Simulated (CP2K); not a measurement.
# Trimethylsilane: bond lengths and angles

Trimethylsilane (C₃H₁₀Si), its geometry optimised with PBE in CP2K. Hydrogen atoms carry no label.

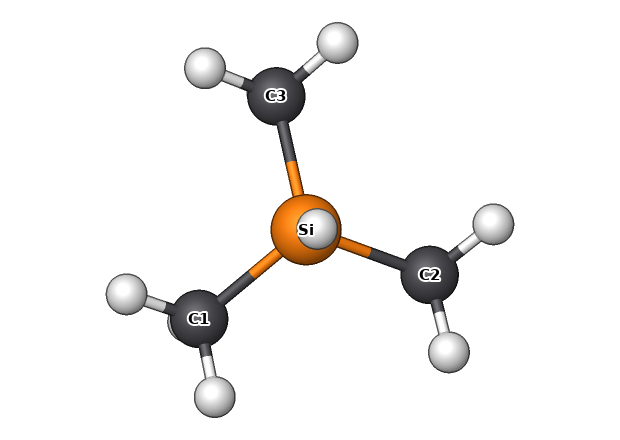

The atoms other than hydrogen don't lie in one plane. All three bonds without hydrogen measure 1.879 Å.

```
 bond  length (Å)
C1–Si       1.879
Si–C2       1.879
Si–C3       1.879
```

| angle | degrees |
| --- | --- |
| C1–Si–C2 | 110.5 |
| C1–Si–C3 | 110.4 |
| C2–Si–C3 | 110.5 |

Measured cost: 1.8 min on 2 threads of Arm Neoverse N1, shared host (CP2K, relaxation, PBE, C3H10Si, 14 atoms, basis TZV2P-MOLOPT).
